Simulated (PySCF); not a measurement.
## Electronic structure of C$_{6}$H$_{14}$BNO in real space

```tsv
atom	x (Å)	y (Å)	z (Å)
B	-0.6146	2.0137	-1.1318
O	-0.8929	0.8184	-0.0548
C	-2.2397	0.3812	0.0081
C	-2.1729	-0.8708	0.8784
C	-0.8109	-1.4746	0.5046
C	-0.0923	-0.3427	-0.2661
C	1.2878	-0.0823	0.2486
N	2.2806	-0.6548	-0.2568
C	3.5927	-0.4287	0.2564
H	0.5515	2.2193	-1.0336
H	-0.9330	1.5860	-2.2002
H	-1.2983	2.9057	-0.7500
H	-2.6089	0.1516	-0.9995
H	-2.8351	1.1906	0.4305
H	-2.9997	-1.5494	0.6814
H	-2.1953	-0.5958	1.9330
H	-0.9147	-2.3537	-0.1278
H	-0.2448	-1.7616	1.3901
H	-0.0446	-0.5731	-1.3377
H	1.3424	0.6099	1.1008
H	4.2031	-0.0284	-0.5533
H	3.6206	0.2591	1.1118
H	4.0144	-1.3926	0.5439
```

Geometry: GFN2-xTB.

Computed with PBE0/pcSseg-1, SCF density, gas phase, non-relativistic in PySCF.

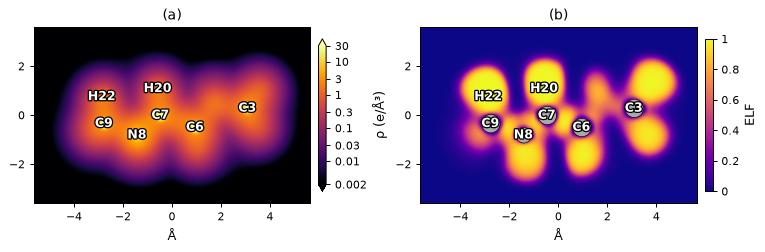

Figure 1. (a) electron density; (b) ELF on the plane of atoms N8, C9 and H22. Grey discs cover the atomic cores in the ELF map.

What do the fields say about this system?

Answer.
- The plane passes through C, N and H nuclei.
- C–N (1.25 Å): ρ at the midpoint is about 2.9 e/Å³; the ELF peaks at about 0.90 between the atoms: a short, multiple covalent bond.
- C–C (1.50 Å): the density is about 1.8 e/Å³ at the midpoint; the ELF peaks at about 0.95 between the atoms; a shared electron pair.
- C–H (1.10 Å): ρ is about 2 e/Å³ halfway; the ELF climbs to about 1 towards the hydrogen, as it does in any bond to H (a covalent bond by its length).
- C–N (1.43 Å): ρ at the midpoint is about 2 e/Å³; the ELF peaks at about 0.95 between the atoms (localised, covalent bonding).
- The ELF also peaks beside N8 and O2, away from the bonds: lone-pair regions.

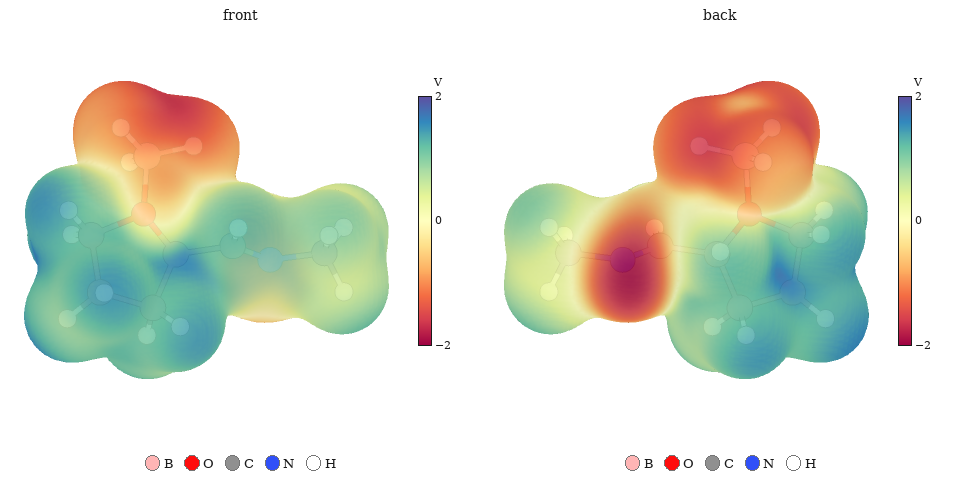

Figure 2. The molecular electrostatic potential painted on the density surface at 0.004 e/bohr³, seen from the front and from behind; red is negative and blue positive.

Describe the electrostatic potential map.

Answer. The most negative region (about −1.9 V) lies over N8, the most positive (about +1.6 V) over the C and H atoms. N8 is a likely acceptor of a hydrogen bond.

How polar is the molecule by this calculation?

Answer. Its dipole moment is 5.23 D.

The PBE0/pcSseg-1 NMR shielding run behind this (23 atoms in its input) needed 1.8 min (wall time) on one thread of Arm Neoverse N1, with a peak memory of 1 GiB. The host was shared with other jobs, which can slow a run.
